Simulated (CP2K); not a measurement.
# Inner-shell spectrum of methyloxirane, part 2 of 3

Aim: the absorption lines of gas-phase methyloxirane (C K edge), atom by atom, and how they depend on functional, basis and the core-level correction.

CP2K 2026.2; core excitations of methyloxirane by linear-response TDDFT with core-valence separation.

So far. Step 2 (Relaxing the start structure): The optimisation converged. Bond lengths (Å): C1–C2 1.503, C2–C3 1.473, C2–O4 1.455, C3–O4 1.451, C–H 1.094 to 1.100.

## 4. GW2X correction, C K edge

Level of this step: core excitations by linear-response TDDFT with core-valence separation, all-electron GAPW, PBEh(45%), GW2X correction of the core level (CP2K).

Changed: GW2X switched on. The orbitals of the earlier run with this functional and basis are copied in, so most of the SCF is skipped.

Contents of run.inp:

```
&GLOBAL
  PROJECT mol
  RUN_TYPE ENERGY
  PRINT_LEVEL LOW
  PREFERRED_DIAG_LIBRARY SCALAPACK
&END GLOBAL
&FORCE_EVAL
  &DFT
    BASIS_SET_FILE_NAME EMSL_BASIS_SETS
    POTENTIAL_FILE_NAME POTENTIAL
    AUTO_BASIS RI_XAS MEDIUM
    CHARGE 0
    &MGRID
      CUTOFF 300
      REL_CUTOFF 50
      NGRIDS 5
    &END MGRID
    &QS
      METHOD GAPW
    &END QS
    &POISSON
      PERIODIC NONE
      PSOLVER WAVELET
    &END POISSON
    &SCF
      SCF_GUESS RESTART
      EPS_SCF 1.0E-07
      MAX_SCF 60
    &END SCF
    &XC
      &XC_FUNCTIONAL
        &HYB_GGA_XC_PBEH
          _BETA 0.45
        &END HYB_GGA_XC_PBEH
      &END XC_FUNCTIONAL
      &HF
        FRACTION 0.45
        &MEMORY
          MAX_MEMORY 4800
        &END MEMORY
      &END HF
    &END XC
    &XAS_TDP
      &DONOR_STATES
        DEFINE_EXCITED BY_INDEX
        ATOM_LIST 1 2 3
        STATE_TYPES 1s 1s 1s
        N_SEARCH 4
        LOCALIZE
      &END DONOR_STATES
      TAMM_DANCOFF T
      N_EXCITED 30
      GRID C 150 200
      &KERNEL
        RI_REGION 3
        &XC_FUNCTIONAL
          &HYB_GGA_XC_PBEH
            _BETA 0.45
          &END HYB_GGA_XC_PBEH
        &END XC_FUNCTIONAL
        &EXACT_EXCHANGE
          FRACTION 0.45
        &END EXACT_EXCHANGE
      &END KERNEL
      &GW2X
      &END GW2X
    &END XAS_TDP
    &LOCALIZE
    &END LOCALIZE
  &END DFT
  &SUBSYS
    &CELL
      ABC 12 12 12
      PERIODIC NONE
    &END CELL
    &TOPOLOGY
      &CENTER_COORDINATES
      &END CENTER_COORDINATES
    &END TOPOLOGY
    &COORD
      C    -1.200883   -0.067522    0.372709
      C     0.051417    0.455129   -0.274275
      C     1.305536   -0.316831   -0.309470
      O     1.149433    0.785814    0.620898
      H    -0.950400   -0.762325    1.185079
      H    -1.792144    0.757497    0.794519
      H    -1.829835   -0.594568   -0.359625
      H    -0.094153    1.198007   -1.067319
      H     1.331852   -1.310260    0.149152
      H     2.029176   -0.144941   -1.111669
    &END COORD
    &KIND C
      BASIS_SET aug-cc-pVDZ
      POTENTIAL ALL
    &END KIND
    &KIND O
      BASIS_SET aug-cc-pVDZ
      POTENTIAL ALL
    &END KIND
    &KIND H
      BASIS_SET aug-cc-pVDZ
      POTENTIAL ALL
    &END KIND
  &END SUBSYS
&END FORCE_EVAL
```

Run with:

```console
> OMP_NUM_THREADS=2 cp2k.psmp -i run.inp -o run.out
```

Numbers of over 12 decimals in the logs are rounded to 6 here.

What it wrote:

```text
 [... SCF ...]
 Total energy:                                              -192.926899
 [...]
  # Start of calculations for donor state of type 1s for atom   2 of kind C
    The following localized MO(s) have been associated with the donor state(s)
    based on the overlap with the components of a minimal STO basis:
                                             Spin   MO index     overlap(sum)
                                                1          2          0.98850
    The next best overlap for spin 1 is 0.00000 for MO with index    1
    Mulliken population analysis retricted to the associated MO(s) yields:
                                                  Spin  MO index     charge
                                                     1         2      0.988
    - GW2X correction for donor MO with spin  1 and MO index    2:
                             iteration                convergence (eV)
                                     1                       11.535627
                                     2                        1.395957
                                     3                        0.009842
      Final GW2X shift for this donor MO (eV):   6.144982
    Calculations done:
    First singlet XAS excitation energy (eV):                291.214181
    Ionization potentials for XPS (GW2X):                    293.634544
  # Start of calculations for donor state of type 1s for atom   3 of kind C
    The following localized MO(s) have been associated with the donor state(s)
    based on the overlap with the components of a minimal STO basis:
                                             Spin   MO index     overlap(sum)
                                                1          3          0.99191
    The next best overlap for spin 1 is 0.00000 for MO with index    1
    Mulliken population analysis retricted to the associated MO(s) yields:
                                                  Spin  MO index     charge
                                                     1         3      0.992
    - GW2X correction for donor MO with spin  1 and MO index    3:
                             iteration                convergence (eV)
                                     1                       11.383047
[...]
Final GW2X shift for this donor MO (eV):   6.330655
    Calculations done:
    First singlet XAS excitation energy (eV):                290.954379
    Ionization potentials for XPS (GW2X):                    293.583239
  # Computing the RI 3-center Exchange integrals for batch    2(/   2) of 1 atoms of kind: C
  # Start of calculations for donor state of type 1s for atom   1 of kind C
    The following localized MO(s) have been associated with the donor state(s)
    based on the overlap with the components of a minimal STO basis:
                                             Spin   MO index     overlap(sum)
                                                1          4          0.99004
    The next best overlap for spin 1 is 0.00000 for MO with index    1
    Mulliken population analysis retricted to the associated MO(s) yields:
                                                  Spin  MO index     charge
                                                     1         4      0.990
    - GW2X correction for donor MO with spin  1 and MO index    4:
                             iteration                convergence (eV)
[...]
2                        1.291467
                                     3                        0.008258
      Final GW2X shift for this donor MO (eV):   6.484325
    Calculations done:
    First singlet XAS excitation energy (eV):                290.286724
    Ionization potentials for XPS (GW2X):                    292.345641
  !===========================================================================!
  !     End of TDDFPT driven X-rays absorption spectroscopy calculations      !
  !===========================================================================!
 ENERGY| Total FORCE_EVAL ( QS ) energy [hartree]           -191.923074
```

Run time: 20 s. Hardware: 2 threads of Arm Neoverse V2, shared host; peak memory 1.4 GiB; 35 s of CPU time.

The closing ENERGY line (-191.923 Ha) differs from the SCF total energy (-192.927 Ha); it is printed after the GW2X step and isn't used here.

Against PBEh(45%) in aug-cc-pVDZ, the leading lines move by +6.49 eV (C1, to 290.29), +6.14 eV (C2, to 291.21) and +6.33 eV (C3, to 290.95).

| atom | GW2X shift (eV) | core ionisation energy (eV) | leading line (eV) | term value (eV) |
| --- | --- | --- | --- | --- |
| C1 | 6.48 | 292.35 | 290.29 | 2.06 |
| C2 | 6.14 | 293.63 | 291.21 | 2.42 |
| C3 | 6.33 | 293.58 | 290.95 | 2.63 |

## 5. Another functional, C K edge

Changed: functional from PBEh(45%) to PBEh(60%).

Contents of run.inp:

```
&GLOBAL
  PROJECT mol
  RUN_TYPE ENERGY
  PRINT_LEVEL LOW
  PREFERRED_DIAG_LIBRARY SCALAPACK
&END GLOBAL
&FORCE_EVAL
  &DFT
    BASIS_SET_FILE_NAME EMSL_BASIS_SETS
    POTENTIAL_FILE_NAME POTENTIAL
    AUTO_BASIS RI_XAS MEDIUM
    CHARGE 0
    &MGRID
      CUTOFF 300
      REL_CUTOFF 50
      NGRIDS 5
    &END MGRID
    &QS
      METHOD GAPW
    &END QS
    &POISSON
      PERIODIC NONE
      PSOLVER WAVELET
    &END POISSON
    &SCF
      SCF_GUESS ATOMIC
      EPS_SCF 1.0E-07
      MAX_SCF 60
    &END SCF
    &XC
      &XC_FUNCTIONAL
        &HYB_GGA_XC_PBEH
          _BETA 0.60
        &END HYB_GGA_XC_PBEH
      &END XC_FUNCTIONAL
      &HF
        FRACTION 0.6
        &MEMORY
          MAX_MEMORY 4800
        &END MEMORY
      &END HF
    &END XC
    &XAS_TDP
      &DONOR_STATES
        DEFINE_EXCITED BY_INDEX
        ATOM_LIST 1 2 3
        STATE_TYPES 1s 1s 1s
        N_SEARCH 4
        LOCALIZE
      &END DONOR_STATES
      TAMM_DANCOFF T
      N_EXCITED 30
      GRID C 150 200
      &KERNEL
        RI_REGION 3
        &XC_FUNCTIONAL
          &HYB_GGA_XC_PBEH
            _BETA 0.60
          &END HYB_GGA_XC_PBEH
        &END XC_FUNCTIONAL
        &EXACT_EXCHANGE
          FRACTION 0.6
        &END EXACT_EXCHANGE
      &END KERNEL
    &END XAS_TDP
    &LOCALIZE
    &END LOCALIZE
  &END DFT
  &SUBSYS
    &CELL
      ABC 12 12 12
      PERIODIC NONE
    &END CELL
    &TOPOLOGY
      &CENTER_COORDINATES
      &END CENTER_COORDINATES
    &END TOPOLOGY
    &COORD
      C    -1.200883   -0.067522    0.372709
      C     0.051417    0.455129   -0.274275
      C     1.305536   -0.316831   -0.309470
      O     1.149433    0.785814    0.620898
      H    -0.950400   -0.762325    1.185079
      H    -1.792144    0.757497    0.794519
      H    -1.829835   -0.594568   -0.359625
      H    -0.094153    1.198007   -1.067319
      H     1.331852   -1.310260    0.149152
      H     2.029176   -0.144941   -1.111669
    &END COORD
    &KIND C
      BASIS_SET aug-cc-pVDZ
      POTENTIAL ALL
    &END KIND
    &KIND O
      BASIS_SET aug-cc-pVDZ
      POTENTIAL ALL
    &END KIND
    &KIND H
      BASIS_SET aug-cc-pVDZ
      POTENTIAL ALL
    &END KIND
  &END SUBSYS
&END FORCE_EVAL
```

What it wrote:

```text
 [... SCF ...]
 Total energy:                                              -192.941784
 [...]
  # Start of calculations for donor state of type 1s for atom   2 of kind C
    The following localized MO(s) have been associated with the donor state(s)
    based on the overlap with the components of a minimal STO basis:
                                             Spin   MO index     overlap(sum)
                                                1          2          0.99029
[...]
Mulliken population analysis retricted to the associated MO(s) yields:
                                                  Spin  MO index     charge
                                                     1         4      0.991
    Calculations done:
    First singlet XAS excitation energy (eV):                288.515111
  !===========================================================================!
  !     End of TDDFPT driven X-rays absorption spectroscopy calculations      !
  !===========================================================================!
 ENERGY| Total FORCE_EVAL ( QS ) energy [hartree]           -192.941784
```

It took 44 s on 2 threads; peak memory 1.4 GiB.

Against PBEh(45%) in aug-cc-pVDZ, the leading lines move by +3.90 eV (C2, to 288.97) and +4.01 eV (C3, to 288.63); the strength of C2's goes from 0.0552 to 0.0667. For C1 the rule picks another line of the list in the two runs, so no shift is given. The next line of C2 over the strength cut lies 1.29 eV higher, against 0.48.

## 6. Another basis, C K edge

Changed: basis from aug-cc-pVDZ to pc-1.

Contents of run.inp:

```
&GLOBAL
  PROJECT mol
  RUN_TYPE ENERGY
  PRINT_LEVEL LOW
  PREFERRED_DIAG_LIBRARY SCALAPACK
&END GLOBAL
&FORCE_EVAL
  &DFT
    BASIS_SET_FILE_NAME EMSL_BASIS_SETS
    POTENTIAL_FILE_NAME POTENTIAL
    AUTO_BASIS RI_XAS MEDIUM
    CHARGE 0
    &MGRID
      CUTOFF 300
      REL_CUTOFF 50
      NGRIDS 5
    &END MGRID
    &QS
      METHOD GAPW
    &END QS
    &POISSON
      PERIODIC NONE
      PSOLVER WAVELET
    &END POISSON
    &SCF
      SCF_GUESS ATOMIC
      EPS_SCF 1.0E-07
      MAX_SCF 60
    &END SCF
    &XC
      &XC_FUNCTIONAL
        &HYB_GGA_XC_PBEH
          _BETA 0.45
        &END HYB_GGA_XC_PBEH
      &END XC_FUNCTIONAL
      &HF
        FRACTION 0.45
        &MEMORY
          MAX_MEMORY 4800
        &END MEMORY
      &END HF
    &END XC
    &XAS_TDP
      &DONOR_STATES
        DEFINE_EXCITED BY_INDEX
        ATOM_LIST 1 2 3
        STATE_TYPES 1s 1s 1s
        N_SEARCH 4
        LOCALIZE
      &END DONOR_STATES
      TAMM_DANCOFF T
      N_EXCITED 30
      GRID C 150 200
      &KERNEL
        RI_REGION 3
        &XC_FUNCTIONAL
          &HYB_GGA_XC_PBEH
            _BETA 0.45
          &END HYB_GGA_XC_PBEH
        &END XC_FUNCTIONAL
        &EXACT_EXCHANGE
          FRACTION 0.45
        &END EXACT_EXCHANGE
      &END KERNEL
    &END XAS_TDP
    &LOCALIZE
    &END LOCALIZE
  &END DFT
  &SUBSYS
    &CELL
      ABC 12 12 12
      PERIODIC NONE
    &END CELL
    &TOPOLOGY
      &CENTER_COORDINATES
      &END CENTER_COORDINATES
    &END TOPOLOGY
    &COORD
      C    -1.200883   -0.067522    0.372709
      C     0.051417    0.455129   -0.274275
      C     1.305536   -0.316831   -0.309470
      O     1.149433    0.785814    0.620898
      H    -0.950400   -0.762325    1.185079
      H    -1.792144    0.757497    0.794519
      H    -1.829835   -0.594568   -0.359625
      H    -0.094153    1.198007   -1.067319
      H     1.331852   -1.310260    0.149152
      H     2.029176   -0.144941   -1.111669
    &END COORD
    &KIND C
      BASIS_SET pc-1
      POTENTIAL ALL
    &END KIND
    &KIND O
      BASIS_SET pc-1
      POTENTIAL ALL
    &END KIND
    &KIND H
      BASIS_SET pc-1
      POTENTIAL ALL
    &END KIND
  &END SUBSYS
&END FORCE_EVAL
```

What it wrote:

```text
 [... SCF ...]
 Total energy:                                              -192.858280
 [...]
  # Start of calculations for donor state of type 1s for atom   2 of kind C
    The following localized MO(s) have been associated with the donor state(s)
    based on the overlap with the components of a minimal STO basis:
                                             Spin   MO index     overlap(sum)
                                                1          2          0.99784
[...]
Mulliken population analysis retricted to the associated MO(s) yields:
                                                  Spin  MO index     charge
                                                     1         4      0.999
    Calculations done:
    First singlet XAS excitation energy (eV):                284.312396
  !===========================================================================!
  !     End of TDDFPT driven X-rays absorption spectroscopy calculations      !
  !===========================================================================!
 ENERGY| Total FORCE_EVAL ( QS ) energy [hartree]           -192.858280
```

Wall time 28 s (2 threads); peak memory 1.1 GiB.

Against PBEh(45%) in aug-cc-pVDZ, the leading lines move by +0.51 eV (C1, to 284.31), -0.27 eV (C2, to 284.80) and -0.14 eV (C3, to 284.48); the strength of C1's goes from 0.0072 to 0.0147. The next line of C1 over the strength cut lies 0.50 eV higher, against 0.71.

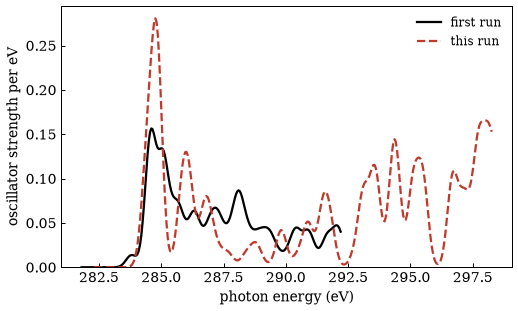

This run beside the first.

(Continued in part 3 of 3.)

[Banner, clock and machine lines of the logs are left out without a mark of their own.]

[Logs are printed without paths, hosts, clocks, repeated set-up lines and the standing remarks that a program may print on its own settings, such as how far it seeks lower states.]

[Hosts, paths, dates, database ids (printed as entryN), source tags and the programs' standing remarks are cut or masked in the printed files.]
